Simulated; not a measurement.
# States layer by layer in 2H-VSe₂ bilayer, 2H (AA')

The density of states of 2H-VSe₂ bilayer, 2H (AA'), projected onto the atoms of each layer (PBEsol-D3(BJ), 24 × 24 k-points in the plane). Symbols along the top name the layers, the dashed line is the Fermi level. The brightest or darkest 1 % of values share one colour.

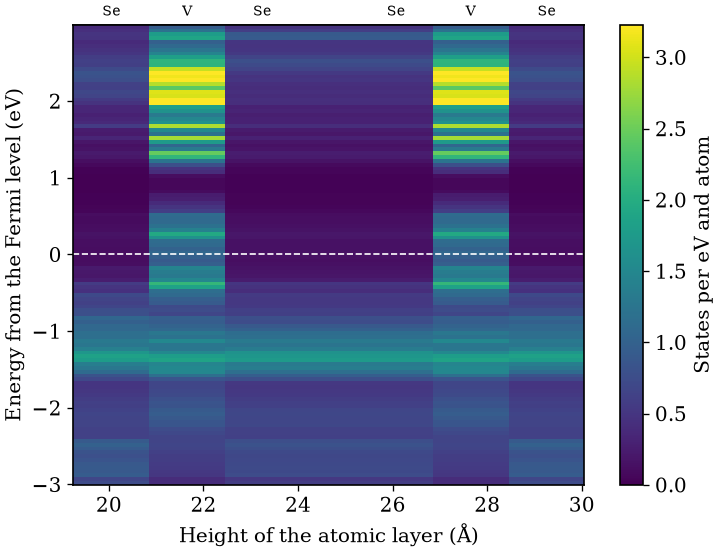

Within 1 eV of the Fermi level the V layers at 21.7 and 27.6 Å have the most states, 0.97 per eV and atom, and the Se layers at 23.2 and 26.1 Å the fewest, 0.28. The sheet is a model: the run doesn't tell whether it can be made.

Unless a measurement is named, the values are calculated.

Measured cost: 4.1 min on 4 threads of Arm Neoverse V1, shared host (SCF, bands and DOS, PBEsol-D3(BJ), spin-polarised, VSe2, 6 atoms, k-mesh 24×24×1, cutoff 420 eV).
